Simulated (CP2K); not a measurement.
**C3H11AlO (SMILES C[Al-](C)(C)[OH2+]): PM6**

What is the vertical singlet–triplet gap of C3H11AlO at PM6? 

The calculation is run with CP2K 2026.2.

6 further runs of the same task are left out: 2 that didn't finish, 4 set aside as unsound or not needed.

## 1. The system as given

C3H11AlO: 16 atoms, total charge 0, spin state singlet. SMILES: `C[Al-](C)(C)[OH2+]`. The coordinates come from a PBE0-D4/def2-TZVP relaxation. This is one conformer, not always the lowest.

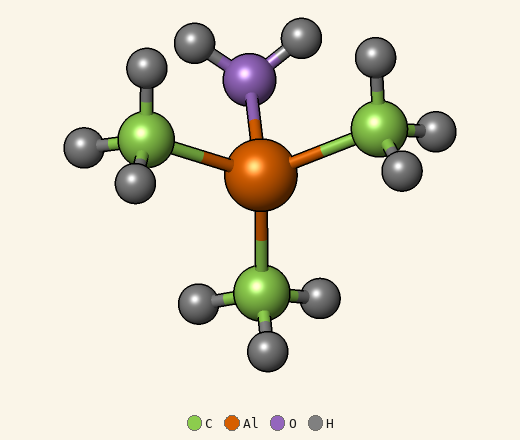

The structure, seen from a chosen angle (carbon green, aluminium orange, oxygen purple, hydrogen grey).

## 2. The energy at PM6

File molecule.xyz:

```xyz
16

C     -0.637980     0.723110    -1.712710
Al     0.085580    -0.140530    -0.085580
C      1.698930     0.654370     0.740480
C     -0.210750    -2.071140     0.142530
O     -1.268240     0.678630     1.227590
H     -0.585750     1.818080    -1.686750
H     -0.069050     0.414640    -2.597260
H     -1.679210     0.445600    -1.917720
H      1.843550     0.343900     1.782560
H      1.707300     1.750610     0.717030
H      2.601530     0.334090     0.207600
H     -0.016600    -2.405220     1.167190
H      0.454110    -2.651670    -0.507280
H     -1.233710    -2.369370    -0.110180
H     -0.808840     1.221910     1.877580
H     -1.880870     1.252980     0.754900
```

File mol.inp:

```
&FORCE_EVAL
  METHOD Quickstep
  &DFT
    CHARGE 0
    MULTIPLICITY 1
    # Quickstep
    &QS
      METHOD PM6
      EPS_DEFAULT 1.0E-10
      &SE
        &COULOMB
          CUTOFF [angstrom] 50
          RC_RANGE [angstrom] 0
        &END
        &EXCHANGE
          CUTOFF [angstrom] 50
          RC_RANGE [angstrom] 0
        &END
      &END
    &END
    # cluster boundary conditions
    &POISSON
      PERIODIC NONE
      POISSON_SOLVER ANALYTIC
    &END
    # self-consistent field
    &SCF
      SCF_GUESS ATOMIC
      EPS_SCF 1.0E-07
      MAX_SCF 80
      ADDED_MOS 2
      &DIAGONALIZATION
        ALGORITHM STANDARD
      &END
      &MIXING
        METHOD DIRECT_P_MIXING
        ALPHA 0.4
      &END
    &END
    # extra output
    &PRINT
      &MOMENTS
        PERIODIC F
        REFERENCE COM
        MAX_MOMENT 1
      &END
      &MO ON
        ENERGIES T
        OCCUPATION_NUMBERS T
        NDIGITS 6
        &EACH
          QS_SCF 0
        &END
        ADD_LAST NUMERIC
      &END
      &HIRSHFELD OFF
      &END
    &END
  &END
  &SUBSYS
    # vacuum box
    &CELL
      ABC [angstrom] 14.5 14.5 14.5
      PERIODIC NONE
    &END
    &TOPOLOGY
      COORD_FILE_NAME molecule.xyz
      COORD_FILE_FORMAT XYZ
      &CENTER_COORDINATES
      &END
    &END
  &END
&END

&GLOBAL
  PROJECT_NAME mol
  RUN_TYPE ENERGY
  PRINT_LEVEL MEDIUM
&END
```

Run with:

```console
OMP_NUM_THREADS=1 cp2k.psmp -i mol.inp -o mol.out
```

Log:

```text
CP2K| version string:                                       CP2K version 2026.2
[...]
 GLOBAL| Method name                                                        CP2K
[...]
 GLOBAL| Run type                                                         ENERGY
[...]
                             - Atoms:                                         16
[...]
                             - Spherical basis functions:                     36
[...]
 Number of electrons:                                                         32
[...]
     1 P_Mix/Diag. 0.40E+00    0.0     0.82783976       -22.2970408217 -2.23E+01
[...]
    18 DIIS/Diag.  0.64E-07    0.0     0.00000008       -31.6524878750 -1.92E-13
  *** SCF run converged in    18 steps ***
  Core-core repulsion energy [eV]:                           2308.79137525418628
  Core Hamiltonian energy [eV]:                             -1428.08403913385291
  Two-electron integral energy [eV]:                        -3484.03066740517579
  Electronic energy [eV]:                                   -3170.09937283644103
  Total energy [eV]:                                         -861.30799758225476
  Atomic reference energy [eV]:                               857.62464959246063
  Heat of formation [kcal/mol]:                               -84.94002922995973
[...]
 SE_DIPOLE| Moment [Debye]          1.86466402      -2.70767522      -1.85256047
 SE_DIPOLE| Derivative [a.u.]       0.00000000       0.00000000       0.00000000
 ENERGY| Total FORCE_EVAL ( QS ) energy [hartree]            -31.652487875023368
[...]
```

Wall time 1.9 s (1 thread of Intel Xeon at 2.70GHz, shared host); peak memory 0.29 GiB.

## 3. The triplet, same level

molecule.xyz is that of step 2.

File qs.inp:

```
&global
  project qs
  run_type ENERGY
  print_level MEDIUM
&end global

&force_eval
  method QUICKSTEP
  &dft
    multiplicity 3
    uks T
    &qs
      method PM6
      eps_default 1.0E-10
      &se
        &coulomb
          cutoff [angstrom] 50
          rc_range [angstrom] 0
        &end coulomb
        &exchange
          cutoff [angstrom] 50
          rc_range [angstrom] 0
        &end exchange
      &end se
    &end qs
    &poisson
      periodic NONE
      poisson_solver ANALYTIC
    &end poisson
    &scf
      scf_guess ATOMIC
      eps_scf 1.0E-07
      max_scf 40
      &ot
        minimizer CG
        preconditioner FULL_SINGLE_INVERSE
      &end ot
      &outer_scf
        eps_scf 1.0E-07
        max_scf 10
      &end outer_scf
    &end scf
    &print
      &moments
        periodic F
        reference COM
        max_moment 1
      &end moments
      &mo_cubes
        nlumo 3
        nhomo -1
        write_cube F
      &end mo_cubes
      &hirshfeld OFF
      &end hirshfeld
    &end print
  &end dft
  &subsys
    &cell
      abc 14.5 14.5 14.5
      periodic NONE
    &end cell
    &topology
      coord_file_name molecule.xyz
      coord_file_format XYZ
      &center_coordinates
      &end center_coordinates
    &end topology
  &end subsys
&end force_eval
```

Run with:

```console
OMP_NUM_THREADS=1 cp2k.psmp qs.inp > qs.out
```

Log:

```text
CP2K| version string:                                       CP2K version 2026.2
[...]
 GLOBAL| Method name                                                        CP2K
[...]
 GLOBAL| Run type                                                         ENERGY
[...]
                             - Atoms:                                         16
[...]
                             - Spherical basis functions:                     36
[...]
 Number of electrons:                                                         17
[...]
     1 OT CG       0.80E-01    0.1     0.11975701       -23.5481800425 -2.35E+01
[...]
    36 OT CG       0.60E+00    0.0     0.00000009       -31.4283174907 -6.67E-12
  *** SCF run converged in    36 steps ***
  Core-core repulsion energy [eV]:                           2308.79137525418628
  Core Hamiltonian energy [eV]:                             -1410.48899368660523
  Two-electron integral energy [eV]:                        -3507.02078554542004
  Electronic energy [eV]:                                   -3163.99938645931479
  Total energy [eV]:                                         -855.20801120512897
  Atomic reference energy [eV]:                               857.62464959246063
  Heat of formation [kcal/mol]:                                55.72900953886319
[...]
 SE_DIPOLE| Moment [Debye]         -3.70734539      -1.04931804      -0.80600529
 SE_DIPOLE| Derivative [a.u.]       0.00000000       0.00000000       0.00000000
 *** WARNING in qs_scf_post_se.F:140 :: Printing of MO cube files not ***
 *** implemented for Semi-Empirical method.                           ***
 ENERGY| Total FORCE_EVAL ( QS ) energy [hartree]            -31.428317490698866
[...]
```

Wall time 7.2 s (1 thread of Intel Xeon at 2.70GHz, shared host); peak memory 0.29 GiB.

## 4. Results

At PM6:

| quantity | value |
| --- | --- |
| singlet: total energy | -31.65249 Eh |
| singlet: dipole moment | 3.77 D |
| singlet: HOMO energy | -9.75 eV |
| singlet: LUMO energy | 1.92 eV |
| singlet: HOMO–LUMO gap | 11.67 eV |
| singlet: heat of formation | -84.9 kcal/mol |
| triplet: total energy | -31.42832 Eh |
| triplet: dipole moment | 3.94 D |
| triplet: heat of formation | 55.7 kcal/mol |
| vertical energy of the triplet above the singlet | 6.100 eV |

**Reading.** At this shape the triplet lies 6.10 eV (589 kJ/mol) above the singlet.
